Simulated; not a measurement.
# Ta15N16 (cell with a defect): what the fields show

```
CELL_PARAMETERS angstrom
-4.39062 4.39062 4.39062
4.39062 -4.39062 4.39062
4.39062 4.39062 -4.39062
ATOMIC_POSITIONS crystal
Ta 0.00000 0.49282 0.50718
Ta 0.00000 0.75000 0.25000
Ta 0.24282 0.00718 0.75000
Ta 0.00000 0.00718 0.99282
Ta 0.24282 0.25000 0.50718
Ta 0.24282 0.49282 0.23564
Ta 0.50000 0.75000 0.75000
Ta 0.24282 0.73564 0.99282
Ta 0.51436 0.00718 0.50718
Ta 0.50000 0.25000 0.25000
Ta 0.75718 0.49282 0.75000
Ta 0.48564 0.49282 0.99282
Ta 0.75718 0.76436 0.50718
Ta 0.75718 0.00718 0.26436
Ta 0.75718 0.25000 0.99282
N 0.50000 0.75000 0.25000
N 0.50000 0.00000 0.00000
N 0.50000 0.25000 0.75000
N 0.75000 0.50000 0.25000
N 0.50000 0.50000 0.50000
N 0.75000 0.75000 0.00000
N 0.75703 0.00703 0.75000
N 0.00000 0.25000 0.25000
N 0.75703 0.25000 0.50703
N 0.00000 0.49297 0.99297
N 0.00000 0.75000 0.75000
N 0.25000 0.00000 0.25000
N 0.00000 0.00703 0.50703
N 0.24297 0.25000 0.99297
N 0.24297 0.49297 0.75000
N 0.25000 0.75000 0.50000
```

Computed without spin polarisation.

Method: DFT PBE, scalar-relativistic, plane waves, PAW.

The density is the valence pseudo-density of a PAW calculation; it isn't the true density close to the nuclei.

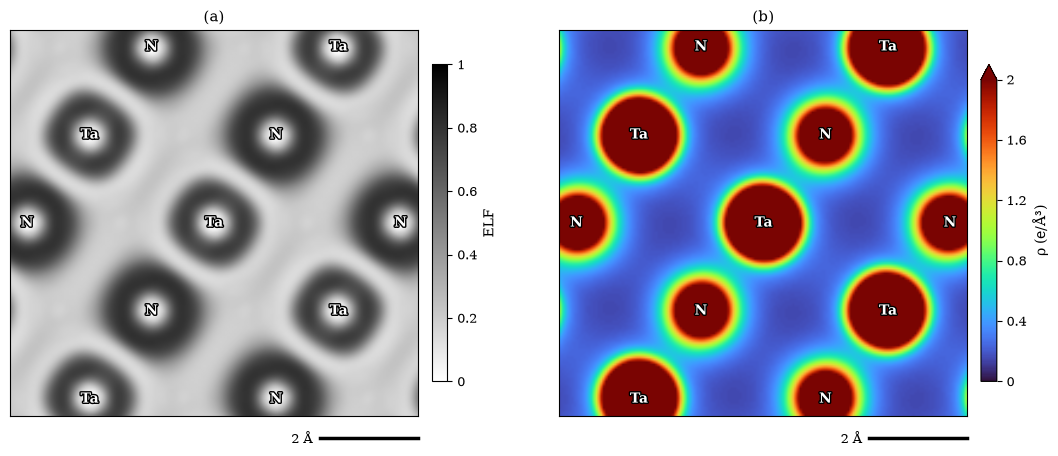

Figure 1. (a) ELF; (b) valence electron density on the (100) plane of the calculation cell.

**Interpret the plot.**

- The section cuts through Ta and N sites.
- Ta–N (2.20 Å): ρ is about 0.55 e/Å³ halfway; the ELF peaks at about 0.80 in the valence shell of N, 0.6 Å from its nucleus, and is about 0.15 at the midpoint; no shared electron pair shows on this line.
- Ta–Ta (3.11 Å): ρ at the midpoint is about 0.24 e/Å³; the ELF is about 0.25 at the midpoint (no localised pair shows between them).
- Between the atoms the lowest density in this plane is 0.15 e/Å³.
- The features right at Ta lie inside the PAW spheres, where the map follows smoothed inner orbitals and isn't to be read closely.

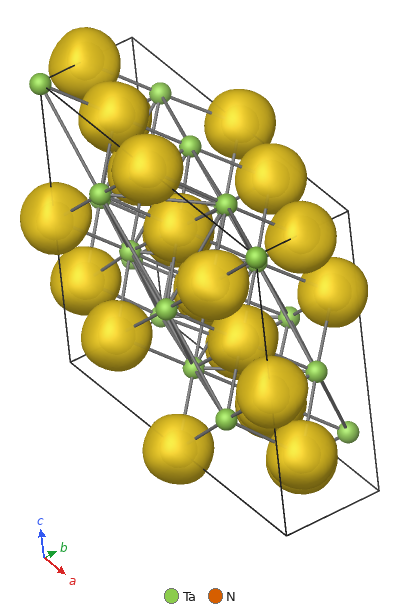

Figure 2. Isosurface of the ELF at 0.7 (yellow), seen slightly off an axis. Only the valence region is drawn (cores and ρ < 0.01 e/Å³ removed). Sticks mark near contacts.

**Describe the localisation domains.**

The ELF exceeds this value in 16 regions wrapped around N (the valence shell of each), counted in one cell of 31 atoms. Regions shared between cells count once.


Ta–N (2.13 Å): the ELF peaks at about 0.80 in the valence shell of N, 0.6 Å from its nucleus, and is about 0.20 at the midpoint (no shared electron pair shows on this line). Ta–Ta (3.02 Å): the ELF is about 0.25 at the midpoint (no localised pair shows between them).

**Does the calculation make it a metal, or give it a gap?**

It is gapless in this calculation (a metal or semimetal).

Time and hardware: the PBE cell relaxation behind this (31 atoms in its input) took 3.3 min of wall time on 8 threads of Arm Neoverse N1, with a peak memory of 2.7 GiB. Launch command: `dft run input.yaml --threads 8 --pin off --max-ram 14336MiB --backend cpu --events-out ev --progress --plain --runs-dir out`. The host was shared with other jobs. The program was a development build.
